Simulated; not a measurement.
**Atomic calculation, with input and output: Au⁺**

System: the Au⁺ ion in the configuration [Xe] 4f14 5d10.
Method: non-relativistic Kohn-Sham, exchange-only PBE, spin-polarised, spherical densities, point nucleus (the in-house radial solver).

## The input
```
Z 79
configuration [Xe] 4f14 5d10
relativity non-relativistic
functional pbe,
spin polarised
nucleus point
```

Energies in input and log are in hartree, lengths in bohr.

Hardware: 1 CPU thread, shared host.

## Log
```
1s      1   1.0000       -2685.69464582
2s      1   1.0000        -448.38871132
2p      1   3.0000        -431.09270181
3s      1   1.0000        -105.11994917
3p      1   3.0000         -96.96594870
3d      1   5.0000         -81.75299554
4s      1   1.0000         -22.35435119
4p      1   3.0000         -18.83762489
4d      1   5.0000         -12.37287162
4f      1   7.0000          -3.71241186
5s      1   1.0000          -3.35309237
5p      1   3.0000          -2.24194009
5d      1   5.0000          -0.54373711
1s      2   1.0000       -2685.69464582
2s      2   1.0000        -448.38871132
2p      2   3.0000        -431.09270181
3s      2   1.0000        -105.11994917
3p      2   3.0000         -96.96594870
3d      2   5.0000         -81.75299554
4s      2   1.0000         -22.35435119
4p      2   3.0000         -18.83762489
4d      2   5.0000         -12.37287162
4f      2   7.0000          -3.71241186
5s      2   1.0000          -3.35309237
5p      2   3.0000          -2.24194009
5d      2   5.0000          -0.54373711
Etot -17864.054303436515
Ekin 17864.054301635053
Encl -42536.984617671624
Eh 7145.704027528008
Exc -336.82801492795295
err 1.8149976028026053e-09
it 16
```

## Orbitals

| orbital | occupation | energy (eV) | ⟨r⟩ (bohr) | outer maximum (bohr) |
| --- | --- | --- | --- | --- |
| 1s up | 1 | −73081.5 | 0.01916 | 0.0127 |
| 1s down | 1 | −73081.5 | 0.01916 | 0.0127 |
| 2s up | 1 | −12201.3 | 0.08072 | 0.0691 |
| 2s down | 1 | −12201.3 | 0.08072 | 0.0691 |
| 2p up | 3 | −11730.6 | 0.06821 | 0.0536 |
| 2p down | 3 | −11730.6 | 0.06821 | 0.0536 |
| 3s up | 1 | −2860.5 | 0.2037 | 0.189 |
| 3s down | 1 | −2860.5 | 0.2037 | 0.189 |
| 3p up | 3 | −2638.6 | 0.1941 | 0.178 |
| 3p down | 3 | −2638.6 | 0.1941 | 0.178 |
| 3d up | 5 | −2224.6 | 0.1695 | 0.140 |
| 3d down | 5 | −2224.6 | 0.1695 | 0.140 |
| 4s up | 1 | −608.293 | 0.4487 | 0.421 |
| 4s down | 1 | −608.293 | 0.4487 | 0.421 |
| 4p up | 3 | −512.598 | 0.4528 | 0.421 |
| 4p down | 3 | −512.598 | 0.4528 | 0.421 |
| 4d up | 5 | −336.683 | 0.4609 | 0.413 |
| 4d down | 5 | −336.683 | 0.4609 | 0.413 |
| 4f up | 7 | −101.020 | 0.4869 | 0.370 |
| 4f down | 7 | −101.020 | 0.4869 | 0.370 |
| 5s up | 1 | −91.242 | 1.028 | 0.936 |
| 5s down | 1 | −91.242 | 1.028 | 0.936 |
| 5p up | 3 | −61.006 | 1.120 | 0.993 |
| 5p down | 3 | −61.006 | 1.120 | 0.993 |
| 5d up | 5 | −14.796 | 1.562 | 1.20 |
| 5d down | 5 | −14.796 | 1.562 | 1.20 |

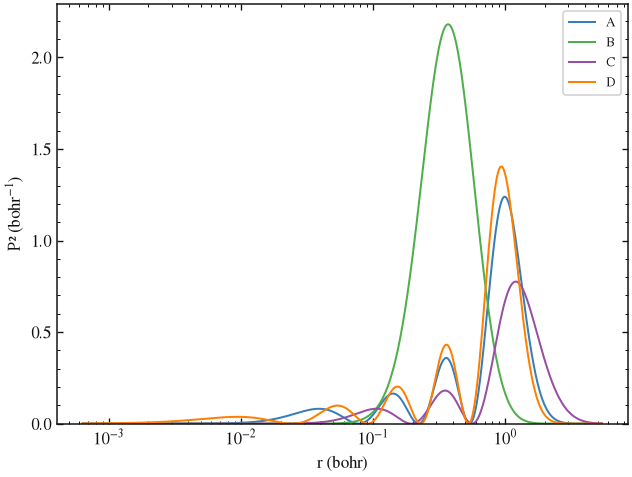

*The radial probability densities P² of 5s, 5p, 5d and 4f.*

A is 5p; B is 4f; C is 5d; D is 5s. 4f: outer maximum at 0.370 bohr, ⟨r⟩ = 0.487 bohr, 0 nodes, eigenvalue −101.0 eV; 5s: outer maximum at 0.936 bohr, ⟨r⟩ = 1.03 bohr, 4 nodes, eigenvalue −91.2 eV; 5p: outer maximum at 0.993 bohr, ⟨r⟩ = 1.12 bohr, 3 nodes, eigenvalue −61.0 eV; 5d: outer maximum at 1.20 bohr, ⟨r⟩ = 1.56 bohr, 2 nodes, eigenvalue −14.8 eV.

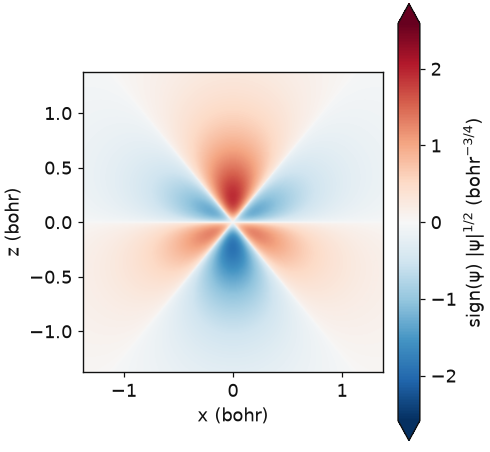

*The 4f(z³) orbital. In the xz plane through the nucleus, the colour gives the signed square root of ψ. The radial function comes from the spherical calculation and is multiplied by a real spherical harmonic; the overall sign is chosen so that the largest lobe of P(r) is positive.*

It has the nodal plane xy and two cones about z and no radial node. The maximum of P² lies at 0.370 bohr, ⟨r⟩ = 0.487 bohr, 90 % of the charge lies within 0.778 bohr, and the eigenvalue is −101.0 eV, with 14 electrons in the shell.

## Summary

```tsv
quantity	value
outcome	converged
total energy	−17864.0543 hartree
kinetic energy	17864.0543 hartree
electron–nucleus energy	−42536.9846 hartree
Hartree energy	7145.7040 hartree
exchange–correlation energy	−336.828015 hartree
radius at density 0.001 e/bohr³	3.78 bohr
SCF iterations	16
```

## Notes

Relativity is left out, which matters for an atom this heavy.

The run behind this took 0.26 s on one thread (processor not recorded).
